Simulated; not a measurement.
Run report: CH$_{6}$O$_{2}$Si, molecular dynamics (part 1 of 5)

- system: CH$_{6}$O$_{2}$Si
- method: RKS PBE0/def2-SVP

It belongs to a series of runs on one base structure; here: dynamics from the start. Figures and captions count atoms from 1; the log counts them from 0 in places.

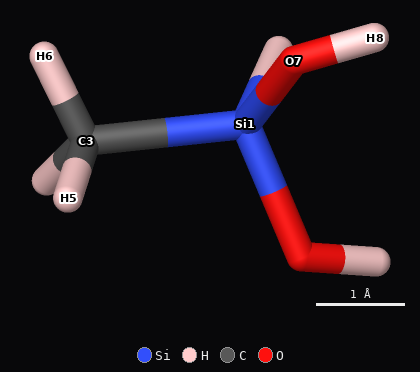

Fig. 1: The input geometry (stick view, seen at a tilt; atoms are numbered from 1 in the order of the input).

**Input file**
```yaml
crystal:
  periodic: [false, false, false]
  atoms:
    - { symbol: Si, position_ang: [0.008851, -0.07713, -0.017417] }
    - { symbol: H, position_ang: [-0.104685, -0.104081, 1.47784] }
    - { symbol: C, position_ang: [1.755362, -0.001384, -0.625675] }
    - { symbol: H, position_ang: [2.335925, -0.863523, -0.265002] }
    - { symbol: H, position_ang: [1.767941, -0.015032, -1.72658] }
    - { symbol: H, position_ang: [2.249654, 0.922091, -0.288997] }
    - { symbol: O, position_ang: [-0.746795, 1.289877, -0.593105] }
    - { symbol: H, position_ang: [-1.642627, 1.46446, -0.293623] }
    - { symbol: O, position_ang: [-0.66741, -1.479908, -0.609178] }
    - { symbol: H, position_ang: [-1.432016, -1.831771, -0.146863] }
basis:
  gaussian: { orbitals: def2-SVP }
hamiltonian:
  xc: pbe0
md:
  timestep: 0.25
  n_steps: 150
  ensemble: nve
  temperature: 300.0
  initial_velocities: maxwell_boltzmann
  seed: 738720
  masses: [{ species: H, mass: 3.016 }]
```

Command:
```bash
dft run input.yaml --threads 1 --pin off --max-ram 2048MiB --backend cpu --events-out ev --progress --plain --runs-dir out
```

**Log**
```
Engine: dft, aarch64-unknown-linux-gnu
Functional definition: PBE0
  parameter a = 0.25
  parameter kappa = 0.804
  parameter beta = 0.06672455060314922
  exchange = (1 - a)*pbe_x(kappa = kappa, mu = beta*pi^2/3) + a*exact_x
  correlation = pbe_c(beta = beta)
937 factors; integrals over basis functions are off by at most 3.9e-4 eV
mean field evaluation 1: about -13084.0821 eV, gradient 7.1e1 eV
mean field evaluation 2: about -13075.8647 eV, gradient 9.6e1 eV
mean field evaluation 4: about -13093.6039 eV, gradient 3.0e0 eV
mean field evaluation 8: about -13093.6314 eV, gradient 4.1e-2 eV
mean field evaluation 16: about -13093.6314 eV, gradient 4.3e-6 eV
mean field -13093.63141326 eV, -481.1820792550 hartree, gradient 4.3e-6 eV, S^2 0.000000; 0 other end points of the search recorded, 0 dependent functions left out
the calculation of the forces begins
reference -13093.63143841 eV, -481.1820801794 hartree; 21, 21 occupied and 69, 69 virtual orbitals, 937 factors
md step     0: t =     0.00 fs  T =   300.0 K  F+E_penalty+E_count = -13093.63141326 eV  E_kin = 0.310224 eV  conserved = -13093.32118926 eV  (25 SCF iters)
these checks for a lower state are left out or cut short: starts, cluster_reference, orbital_swaps, neighbouring_geometries, increment
937 factors; integrals over basis functions are off by at most 3.9e-4 eV
mean field -13093.62991652 eV, -481.1820242509 hartree, gradient 2.1e-5 eV, S^2 0.000000; 0 other end points of the search recorded, 0 dependent functions left out
the calculation of the forces begins
reference -13093.62994168 eV, -481.1820251756 hartree; 21, 21 occupied and 69, 69 virtual orbitals, 937 factors
md step     1: t =     0.25 fs  T =   298.6 K  F+E_penalty+E_count = -13093.62991652 eV  E_kin = 0.308736 eV  conserved = -13093.32118096 eV  (23 SCF iters)
[... from here on the SCF iterations and repeated set-up lines of each step are left out, up to the last step ...]
md step     2: t =     0.50 fs  T =   294.4 K  F+E_penalty+E_count = -13093.62555229 eV  E_kin = 0.304387 eV  conserved = -13093.32116534 eV  (23 SCF iters)
md step     3: t =     0.75 fs  T =   287.6 K  F+E_penalty+E_count = -13093.61855252 eV  E_kin = 0.297409 eV  conserved = -13093.32114377 eV  (23 SCF iters)
md step     4: t =     1.00 fs  T =   278.6 K  F+E_penalty+E_count = -13093.60924618 eV  E_kin = 0.288129 eV  conserved = -13093.32111760 eV  (23 SCF iters)
md step     5: t =     1.25 fs  T =   267.8 K  F+E_penalty+E_count = -13093.59803786 eV  E_kin = 0.276950 eV  conserved = -13093.32108826 eV  (23 SCF iters)
md step     6: t =     1.50 fs  T =   255.6 K  F+E_penalty+E_count = -13093.58538538 eV  E_kin = 0.264328 eV  conserved = -13093.32105702 eV  (23 SCF iters)
md step     7: t =     1.75 fs  T =   242.5 K  F+E_penalty+E_count = -13093.57177833 eV  E_kin = 0.250753 eV  conserved = -13093.32102537 eV  (23 SCF iters)
md step     8: t =     2.00 fs  T =   228.9 K  F+E_penalty+E_count = -13093.55771689 eV  E_kin = 0.236723 eV  conserved = -13093.32099432 eV  (23 SCF iters)
md step     9: t =     2.25 fs  T =   215.4 K  F+E_penalty+E_count = -13093.54369366 eV  E_kin = 0.222729 eV  conserved = -13093.32096491 eV  (23 SCF iters)
md step    10: t =     2.50 fs  T =   202.3 K  F+E_penalty+E_count = -13093.53017674 eV  E_kin = 0.209239 eV  conserved = -13093.32093790 eV  (23 SCF iters)
md step    11: t =     2.75 fs  T =   190.2 K  F+E_penalty+E_count = -13093.51759577 eV  E_kin = 0.196682 eV  conserved = -13093.32091412 eV  (24 SCF iters)
md step    12: t =     3.00 fs  T =   179.3 K  F+E_penalty+E_count = -13093.50632978 eV  E_kin = 0.185436 eV  conserved = -13093.32089425 eV  (23 SCF iters)
md step    13: t =     3.25 fs  T =   170.0 K  F+E_penalty+E_count = -13093.49669711 eV  E_kin = 0.175818 eV  conserved = -13093.32087865 eV  (23 SCF iters)
md step    14: t =     3.50 fs  T =   162.5 K  F+E_penalty+E_count = -13093.48894806 eV  E_kin = 0.168080 eV  conserved = -13093.32086765 eV  (22 SCF iters)
md step    15: t =     3.75 fs  T =   157.0 K  F+E_penalty+E_count = -13093.48325900 eV  E_kin = 0.162398 eV  conserved = -13093.32086143 eV  (22 SCF iters)
md step    16: t =     4.00 fs  T =   153.6 K  F+E_penalty+E_count = -13093.47972879 eV  E_kin = 0.158869 eV  conserved = -13093.32086025 eV  (21 SCF iters)
md step    17: t =     4.25 fs  T =   152.3 K  F+E_penalty+E_count = -13093.47837635 eV  E_kin = 0.157512 eV  conserved = -13093.32086407 eV  (22 SCF iters)
md step    18: t =     4.50 fs  T =   153.1 K  F+E_penalty+E_count = -13093.47914066 eV  E_kin = 0.158268 eV  conserved = -13093.32087273 eV  (22 SCF iters)
md step    19: t =     4.75 fs  T =   155.7 K  F+E_penalty+E_count = -13093.48188253 eV  E_kin = 0.160996 eV  conserved = -13093.32088607 eV  (23 SCF iters)
md step    20: t =     5.00 fs  T =   160.0 K  F+E_penalty+E_count = -13093.48638811 eV  E_kin = 0.165484 eV  conserved = -13093.32090378 eV  (23 SCF iters)
md step    21: t =     5.25 fs  T =   165.8 K  F+E_penalty+E_count = -13093.49237472 eV  E_kin = 0.171449 eV  conserved = -13093.32092555 eV  (26 SCF iters)
md step    22: t =     5.50 fs  T =   172.7 K  F+E_penalty+E_count = -13093.49949813 eV  E_kin = 0.178548 eV  conserved = -13093.32095037 eV  (22 SCF iters)
md step    23: t =     5.75 fs  T =   180.2 K  F+E_penalty+E_count = -13093.50736406 eV  E_kin = 0.186386 eV  conserved = -13093.32097766 eV  (23 SCF iters)
md step    24: t =     6.00 fs  T =   188.1 K  F+E_penalty+E_count = -13093.51554025 eV  E_kin = 0.194534 eV  conserved = -13093.32100650 eV  (23 SCF iters)
md step    25: t =     6.25 fs  T =   195.9 K  F+E_penalty+E_count = -13093.52357205 eV  E_kin = 0.202536 eV  conserved = -13093.32103579 eV  (23 SCF iters)
md step    26: t =     6.50 fs  T =   203.0 K  F+E_penalty+E_count = -13093.53100037 eV  E_kin = 0.209936 eV  conserved = -13093.32106427 eV  (22 SCF iters)
md step    27: t =     6.75 fs  T =   209.2 K  F+E_penalty+E_count = -13093.53738164 eV  E_kin = 0.216291 eV  conserved = -13093.32109052 eV  (23 SCF iters)
md step    28: t =     7.00 fs  T =   213.9 K  F+E_penalty+E_count = -13093.54230982 eV  E_kin = 0.221197 eV  conserved = -13093.32111323 eV  (22 SCF iters)
md step    29: t =     7.25 fs  T =   216.9 K  F+E_penalty+E_count = -13093.54543852 eV  E_kin = 0.224308 eV  conserved = -13093.32113093 eV  (22 SCF iters)
md step    30: t =     7.50 fs  T =   217.9 K  F+E_penalty+E_count = -13093.54650346 eV  E_kin = 0.225361 eV  conserved = -13093.32114228 eV  (22 SCF iters)
md step    31: t =     7.75 fs  T =   216.8 K  F+E_penalty+E_count = -13093.54534286 eV  E_kin = 0.224197 eV  conserved = -13093.32114617 eV  (22 SCF iters)
md step    32: t =     8.00 fs  T =   213.5 K  F+E_penalty+E_count = -13093.54191417 eV  E_kin = 0.220772 eV  conserved = -13093.32114182 eV  (22 SCF iters)
md step    33: t =     8.25 fs  T =   208.1 K  F+E_penalty+E_count = -13093.53630550 eV  E_kin = 0.215176 eV  conserved = -13093.32112900 eV  (22 SCF iters)
md step    34: t =     8.50 fs  T =   200.8 K  F+E_penalty+E_count = -13093.52873928 eV  E_kin = 0.207631 eV  conserved = -13093.32110783 eV  (22 SCF iters)
md step    35: t =     8.75 fs  T =   191.9 K  F+E_penalty+E_count = -13093.51956762 eV  E_kin = 0.198488 eV  conserved = -13093.32107929 eV  (23 SCF iters)
md step    36: t =     9.00 fs  T =   182.0 K  F+E_penalty+E_count = -13093.50925685 eV  E_kin = 0.188212 eV  conserved = -13093.32104493 eV  (24 SCF iters)
md step    37: t =     9.25 fs  T =   171.5 K  F+E_penalty+E_count = -13093.49836239 eV  E_kin = 0.177355 eV  conserved = -13093.32100696 eV  (24 SCF iters)
md step    38: t =     9.50 fs  T =   161.0 K  F+E_penalty+E_count = -13093.48749400 eV  E_kin = 0.166526 eV  conserved = -13093.32096799 eV  (23 SCF iters)
md step    39: t =     9.75 fs  T =   151.2 K  F+E_penalty+E_count = -13093.47727413 eV  E_kin = 0.156343 eV  conserved = -13093.32093095 eV  (24 SCF iters)
md step    40: t =    10.00 fs  T =   142.5 K  F+E_penalty+E_count = -13093.46829225 eV  E_kin = 0.147393 eV  conserved = -13093.32089876 eV  (22 SCF iters)
md step    41: t =    10.25 fs  T =   135.6 K  F+E_penalty+E_count = -13093.46105956 eV  E_kin = 0.140186 eV  conserved = -13093.32087399 eV  (22 SCF iters)
md step    42: t =    10.50 fs  T =   130.7 K  F+E_penalty+E_count = -13093.45596857 eV  E_kin = 0.135110 eV  conserved = -13093.32085868 eV  (22 SCF iters)
md step    43: t =    10.75 fs  T =   128.0 K  F+E_penalty+E_count = -13093.45326185 eV  E_kin = 0.132408 eV  conserved = -13093.32085401 eV  (21 SCF iters)
md step    44: t =    11.00 fs  T =   127.8 K  F+E_penalty+E_count = -13093.45301346 eV  E_kin = 0.132153 eV  conserved = -13093.32086024 eV  (23 SCF iters)
md step    45: t =    11.25 fs  T =   129.8 K  F+E_penalty+E_count = -13093.45512503 eV  E_kin = 0.134248 eV  conserved = -13093.32087664 eV  (26 SCF iters)
md step    46: t =    11.50 fs  T =   133.9 K  F+E_penalty+E_count = -13093.45933685 eV  E_kin = 0.138435 eV  conserved = -13093.32090163 eV  (23 SCF iters)
md step    47: t =    11.75 fs  T =   139.6 K  F+E_penalty+E_count = -13093.46525241 eV  E_kin = 0.144319 eV  conserved = -13093.32093295 eV  (23 SCF iters)
md step    48: t =    12.00 fs  T =   146.4 K  F+E_penalty+E_count = -13093.47237352 eV  E_kin = 0.151406 eV  conserved = -13093.32096791 eV  (23 SCF iters)
md step    49: t =    12.25 fs  T =   153.9 K  F+E_penalty+E_count = -13093.48014183 eV  E_kin = 0.159138 eV  conserved = -13093.32100375 eV  (24 SCF iters)
md step    50: t =    12.50 fs  T =   161.4 K  F+E_penalty+E_count = -13093.48798248 eV  E_kin = 0.166945 eV  conserved = -13093.32103780 eV  (23 SCF iters)
md step    51: t =    12.75 fs  T =   168.5 K  F+E_penalty+E_count = -13093.49534607 eV  E_kin = 0.174278 eV  conserved = -13093.32106831 eV  (23 SCF iters)
md step    52: t =    13.00 fs  T =   174.7 K  F+E_penalty+E_count = -13093.50174266 eV  E_kin = 0.180650 eV  conserved = -13093.32109253 eV  (23 SCF iters)
md step    53: t =    13.25 fs  T =   179.5 K  F+E_penalty+E_count = -13093.50677262 eV  E_kin = 0.185663 eV  conserved = -13093.32110984 eV  (23 SCF iters)
md step    54: t =    13.50 fs  T =   182.8 K  F+E_penalty+E_count = -13093.51014322 eV  E_kin = 0.189024 eV  conserved = -13093.32111971 eV  (22 SCF iters)
md step    55: t =    13.75 fs  T =   184.3 K  F+E_penalty+E_count = -13093.51167834 eV  E_kin = 0.190556 eV  conserved = -13093.32112217 eV  (23 SCF iters)
md step    56: t =    14.00 fs  T =   183.9 K  F+E_penalty+E_count = -13093.51131888 eV  E_kin = 0.190201 eV  conserved = -13093.32111773 eV  (23 SCF iters)
md step    57: t =    14.25 fs  T =   181.8 K  F+E_penalty+E_count = -13093.50911586 eV  E_kin = 0.188009 eV  conserved = -13093.32110723 eV  (23 SCF iters)
md step    58: t =    14.50 fs  T =   178.1 K  F+E_penalty+E_count = -13093.50521779 eV  E_kin = 0.184126 eV  conserved = -13093.32109176 eV  (23 SCF iters)
md step    59: t =    14.75 fs  T =   172.9 K  F+E_penalty+E_count = -13093.49985427 eV  E_kin = 0.178782 eV  conserved = -13093.32107251 eV  (23 SCF iters)
md step    60: t =    15.00 fs  T =   166.6 K  F+E_penalty+E_count = -13093.49331735 eV  E_kin = 0.172267 eV  conserved = -13093.32105073 eV  (22 SCF iters)
md step    61: t =    15.25 fs  T =   159.5 K  F+E_penalty+E_count = -13093.48594227 eV  E_kin = 0.164915 eV  conserved = -13093.32102758 eV  (22 SCF iters)
md step    62: t =    15.50 fs  T =   151.9 K  F+E_penalty+E_count = -13093.47808863 eV  E_kin = 0.157084 eV  conserved = -13093.32100418 eV  (23 SCF iters)
md step    63: t =    15.75 fs  T =   144.2 K  F+E_penalty+E_count = -13093.47012285 eV  E_kin = 0.149141 eV  conserved = -13093.32098148 eV  (23 SCF iters)
md step    64: t =    16.00 fs  T =   136.8 K  F+E_penalty+E_count = -13093.46240258 eV  E_kin = 0.141442 eV  conserved = -13093.32096030 eV  (23 SCF iters)
md step    65: t =    16.25 fs  T =   129.9 K  F+E_penalty+E_count = -13093.45526308 eV  E_kin = 0.134322 eV  conserved = -13093.32094122 eV  (23 SCF iters)
md step    66: t =    16.50 fs  T =   123.9 K  F+E_penalty+E_count = -13093.44900641 eV  E_kin = 0.128081 eV  conserved = -13093.32092498 eV  (23 SCF iters)
md step    67: t =    16.75 fs  T =   118.9 K  F+E_penalty+E_count = -13093.44389153 eV  E_kin = 0.122980 eV  conserved = -13093.32091175 eV  (23 SCF iters)
md step    68: t =    17.00 fs  T =   115.3 K  F+E_penalty+E_count = -13093.44012809 eV  E_kin = 0.119226 eV  conserved = -13093.32090188 eV  (25 SCF iters)
md step    69: t =    17.25 fs  T =   113.1 K  F+E_penalty+E_count = -13093.43787102 eV  E_kin = 0.116975 eV  conserved = -13093.32089584 eV  (23 SCF iters)
md step    70: t =    17.50 fs  T =   112.5 K  F+E_penalty+E_count = -13093.43721644 eV  E_kin = 0.116323 eV  conserved = -13093.32089363 eV  (22 SCF iters)
md step    71: t =    17.75 fs  T =   113.4 K  F+E_penalty+E_count = -13093.43819996 eV  E_kin = 0.117305 eV  conserved = -13093.32089523 eV  (22 SCF iters)
md step    72: t =    18.00 fs  T =   115.9 K  F+E_penalty+E_count = -13093.44079592 eV  E_kin = 0.119895 eV  conserved = -13093.32090061 eV  (23 SCF iters)
md step    73: t =    18.25 fs  T =   119.9 K  F+E_penalty+E_count = -13093.44491782 eV  E_kin = 0.124008 eV  conserved = -13093.32090967 eV  (23 SCF iters)
md step    74: t =    18.50 fs  T =   125.2 K  F+E_penalty+E_count = -13093.45042014 eV  E_kin = 0.129498 eV  conserved = -13093.32092222 eV  (23 SCF iters)
md step    75: t =    18.75 fs  T =   131.7 K  F+E_penalty+E_count = -13093.45710147 eV  E_kin = 0.136163 eV  conserved = -13093.32093797 eV  (22 SCF iters)
md step    76: t =    19.00 fs  T =   139.0 K  F+E_penalty+E_count = -13093.46470946 eV  E_kin = 0.143753 eV  conserved = -13093.32095682 eV  (22 SCF iters)
md step    77: t =    19.25 fs  T =   147.0 K  F+E_penalty+E_count = -13093.47294613 eV  E_kin = 0.151968 eV  conserved = -13093.32097785 eV  (24 SCF iters)
md step    78: t =    19.50 fs  T =   155.2 K  F+E_penalty+E_count = -13093.48147727 eV  E_kin = 0.160477 eV  conserved = -13093.32100066 eV  (24 SCF iters)
md step    79: t =    19.75 fs  T =   163.4 K  F+E_penalty+E_count = -13093.48994173 eV  E_kin = 0.168917 eV  conserved = -13093.32102446 eV  (23 SCF iters)
md step    80: t =    20.00 fs  T =   171.1 K  F+E_penalty+E_count = -13093.49796410 eV  E_kin = 0.176916 eV  conserved = -13093.32104846 eV  (23 SCF iters)
md step    81: t =    20.25 fs  T =   178.0 K  F+E_penalty+E_count = -13093.50516902 eV  E_kin = 0.184097 eV  conserved = -13093.32107185 eV  (23 SCF iters)
md step    82: t =    20.50 fs  T =   183.8 K  F+E_penalty+E_count = -13093.51119686 eV  E_kin = 0.190104 eV  conserved = -13093.32109302 eV  (23 SCF iters)
md step    83: t =    20.75 fs  T =   188.2 K  F+E_penalty+E_count = -13093.51572321 eV  E_kin = 0.194612 eV  conserved = -13093.32111098 eV  (23 SCF iters)
md step    84: t =    21.00 fs  T =   190.8 K  F+E_penalty+E_count = -13093.51847702 eV  E_kin = 0.197352 eV  conserved = -13093.32112452 eV  (22 SCF iters)
md step    85: t =    21.25 fs  T =   191.6 K  F+E_penalty+E_count = -13093.51926014 eV  E_kin = 0.198128 eV  conserved = -13093.32113248 eV  (22 SCF iters)
md step    86: t =    21.50 fs  T =   190.3 K  F+E_penalty+E_count = -13093.51796536 eV  E_kin = 0.196832 eV  conserved = -13093.32113378 eV  (22 SCF iters)
md step    87: t =    21.75 fs  T =   187.1 K  F+E_penalty+E_count = -13093.51459197 eV  E_kin = 0.193464 eV  conserved = -13093.32112770 eV  (22 SCF iters)
md step    88: t =    22.00 fs  T =   181.9 K  F+E_penalty+E_count = -13093.50925678 eV  E_kin = 0.188143 eV  conserved = -13093.32111383 eV  (22 SCF iters)
md step    89: t =    22.25 fs  T =   175.1 K  F+E_penalty+E_count = -13093.50219905 eV  E_kin = 0.181107 eV  conserved = -13093.32109241 eV  (22 SCF iters)
md step    90: t =    22.50 fs  T =   167.0 K  F+E_penalty+E_count = -13093.49377719 eV  E_kin = 0.172713 eV  conserved = -13093.32106402 eV  (22 SCF iters)
md step    91: t =    22.75 fs  T =   158.0 K  F+E_penalty+E_count = -13093.48445701 eV  E_kin = 0.163427 eV  conserved = -13093.32103005 eV  (25 SCF iters)
md step    92: t =    23.00 fs  T =   148.7 K  F+E_penalty+E_count = -13093.47478982 eV  E_kin = 0.153797 eV  conserved = -13093.32099242 eV  (23 SCF iters)
md step    93: t =    23.25 fs  T =   139.7 K  F+E_penalty+E_count = -13093.46538156 eV  E_kin = 0.144428 eV  conserved = -13093.32095358 eV  (22 SCF iters)
md step    94: t =    23.50 fs  T =   131.5 K  F+E_penalty+E_count = -13093.45685420 eV  E_kin = 0.135938 eV  conserved = -13093.32091629 eV  (22 SCF iters)
md step    95: t =    23.75 fs  T =   124.7 K  F+E_penalty+E_count = -13093.44980231 eV  E_kin = 0.128919 eV  conserved = -13093.32088342 eV  (22 SCF iters)
md step    96: t =    24.00 fs  T =   119.8 K  F+E_penalty+E_count = -13093.44474817 eV  E_kin = 0.123891 eV  conserved = -13093.32085765 eV  (22 SCF iters)
md step    97: t =    24.25 fs  T =   117.3 K  F+E_penalty+E_count = -13093.44209954 eV  E_kin = 0.121259 eV  conserved = -13093.32084071 eV  (23 SCF iters)
md step    98: t =    24.50 fs  T =   117.3 K  F+E_penalty+E_count = -13093.44211705 eV  E_kin = 0.121282 eV  conserved = -13093.32083513 eV  (23 SCF iters)
md step    99: t =    24.75 fs  T =   120.0 K  F+E_penalty+E_count = -13093.44488774 eV  E_kin = 0.124047 eV  conserved = -13093.32084103 eV  (22 SCF iters)
md step   100: t =    25.00 fs  T =   125.2 K  F+E_penalty+E_count = -13093.45031737 eV  E_kin = 0.129459 eV  conserved = -13093.32085807 eV  (23 SCF iters)
md step   101: t =    25.25 fs  T =   132.7 K  F+E_penalty+E_count = -13093.45813509 eV  E_kin = 0.137250 eV  conserved = -13093.32088500 eV  (22 SCF iters)
md step   102: t =    25.50 fs  T =   142.1 K  F+E_penalty+E_count = -13093.46791312 eV  E_kin = 0.146993 eV  conserved = -13093.32091976 eV  (22 SCF iters)
```

The PBE0/def2-SVP dynamics run behind this (10 atoms in its input) needed 7.7 min of wall time on one thread of Arm Neoverse V1, with a peak memory of 0.17 GiB. The host was shared, so the time is rough. The program was a development build.
